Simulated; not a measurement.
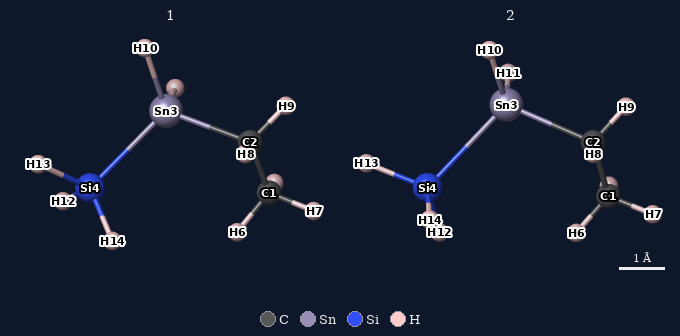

Two geometries of C$_{2}$H$_{10}$SiSn, drawn at one scale. One is the start of a relaxation, the other its converged end. A ball-and-stick model, seen face on.

Level of theory: RKS PBE0-D4/def2-SVP. (no spin polarisation; force threshold 0.015 eV/Å; at most 40 steps)

### Which of the two is the end point?

Structure 2 is the relaxed one. The run was meant to prepare an end point of a later path (torsion) calculation, from a guessed geometry; whether the relaxed structure still is that end point isn't judged here. The largest moves after the best rigid fit, 1.10 Å, are those of H atoms. By element the largest moves are H 1.10 Å, Sn 0.25 Å, C 0.13 Å, Si 0.08 Å. Among the contacts that change: Si–Sn 2.442 → 2.572 Å, H–Si 1.586 → 1.496 Å, H–Sn 1.774 → 1.719 Å, H–Si 1.445 → 1.497 Å. Among the angles between lasting bonds that change: C–C–Sn 108.4° → 113.5°, H–Si–H 112.2° → 108.1°, Sn–C–H 110.8° → 107.0°. Among other motions, groups turn about Si–Sn by about 55°. The energy falls by 0.511 eV in 29 accepted moves (31 points after the start). Largest force component: 2.7 eV/Å at the start, 0.0051 eV/Å at the end. The line search rejected the trial steps at points 23, 25 of the run, counted from 0. The forces were under the threshold at step 6 (counted from 0), but the run went on from there.

Run time: the PBE0-D4/def2-SVP relaxation behind this (14 atoms in its input) needed 2.3 min (wall time) on 2 threads of Arm Neoverse V1, with a peak memory of 0.31 GiB. The command was `dft run input.yaml --threads 2 --pin off --max-ram 3072MiB --backend cpu --events-out ev --progress --plain --runs-dir out`. The host was shared, and the program was a development build.
